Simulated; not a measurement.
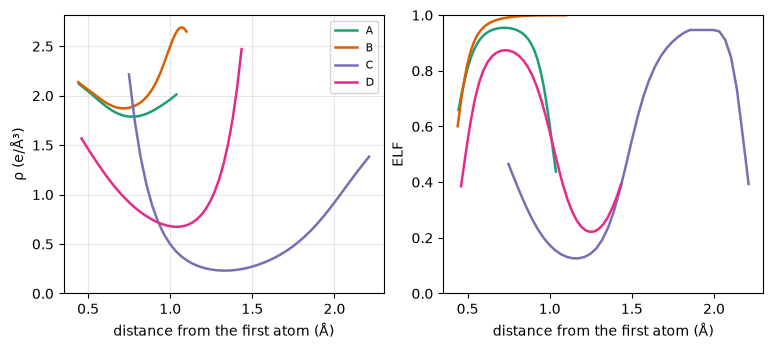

*C$_{6}$H$_{17}$InS (In(H2S)Et3) (charge +1, doublet). Electron density and ELF along straight lines between neighbouring atoms. The curves leave out the atomic cores.*

Geometry: r2SCAN-D4/def2-SVP; core potentials replace the inner electrons of In.

The calculation used an electronic-structure code, UKS PBE0-D4/def2-TZVP.

Input file:

```
crystal:
  periodic: [false, false, false]
  atoms:
    - {symbol: In, position_ang: [0.320788, -0.735741, -0.115000]}
    - {symbol: S, position_ang: [0.332332, -0.399041, 2.717721]}
    - {symbol: H, position_ang: [0.281956, -1.695567, 3.104393]}
    - {symbol: H, position_ang: [1.665191, -0.301130, 2.935250]}
    - {symbol: C, position_ang: [2.221898, 0.200083, -0.571545]}
    - {symbol: C, position_ang: [2.363161, 0.655970, -2.019183]}
    - {symbol: H, position_ang: [2.981358, -0.555588, -0.304970]}
    - {symbol: H, position_ang: [2.325725, 1.035690, 0.140419]}
    - {symbol: H, position_ang: [3.350820, 1.120842, -2.177234]}
    - {symbol: H, position_ang: [2.286106, -0.179634, -2.731876]}
    - {symbol: H, position_ang: [1.608522, 1.407444, -2.301953]}
    - {symbol: C, position_ang: [-1.128840, 1.360765, -0.303863]}
    - {symbol: C, position_ang: [-0.382965, 2.566803, 0.126393]}
    - {symbol: H, position_ang: [-1.880108, 0.928471, 0.371425]}
    - {symbol: H, position_ang: [-1.324350, 1.210283, -1.375268]}
    - {symbol: H, position_ang: [-1.059102, 3.445336, 0.055276]}
    - {symbol: H, position_ang: [-0.059311, 2.521569, 1.178096]}
    - {symbol: H, position_ang: [0.478764, 2.793930, -0.519170]}
    - {symbol: C, position_ang: [-1.214496, -2.261773, -0.164699]}
    - {symbol: C, position_ang: [-2.497298, -1.928759, 0.586214]}
    - {symbol: H, position_ang: [-0.714867, -3.155855, 0.249574]}
    - {symbol: H, position_ang: [-1.405436, -2.472234, -1.230239]}
    - {symbol: H, position_ang: [-3.175549, -2.798354, 0.586543]}
    - {symbol: H, position_ang: [-2.322677, -1.664861, 1.643112]}
    - {symbol: H, position_ang: [-3.051624, -1.098632, 0.120594]}
basis:
  gaussian: {orbitals: def2-TZVP, initial_orbitals: start.molden}
total_charge: 1
magnetization: {spin_polarized: true, initial_magnetization: 1}
hamiltonian: {xc: pbe0, dispersion: d4}
scf: {omitted_lower_state_checks: [starts]}
output: {orbitals: {seedname: orbitals}}
```

Launched as:

```sh
dft run in.yaml --threads 4 --pin off --events-out ev --progress --plain --max-ram 6963MiB
```

Which curve belongs to which contact (C–C, C–H, C–In and In–S)? The first atom named is at distance zero.

Answer. Curve A: C–C (1.48 Å): the density is about 1.8 e/Å³ at the midpoint; the ELF peaks at about 0.95 between the atoms; a shared electron pair. Curve B: C–H (1.10 Å): ρ at the midpoint is about 2 e/Å³; the ELF climbs to about 1 towards the hydrogen, as it does in any bond to H; a covalent bond by its length. Curve C: In–S (2.85 Å): ρ at the midpoint is about 0.24 e/Å³; the ELF peaks at about 0.95 in the valence shell of S, 1.0 Å from its nucleus, and drops to about 0.15 between the two atoms. Curve D: C–In (2.17 Å): the density is about 0.68 e/Å³ at the midpoint; the ELF peaks at about 0.85 in the valence shell of C, 0.7 Å from its nucleus, and drops to about 0.20 between the two atoms.

Time and hardware: the PBE0-D4/def2-TZVP single point behind this (25 atoms in its input) needed 37 s on 4 threads of Arm Neoverse V2. The host was shared, so the time is rough. The program was a development build.
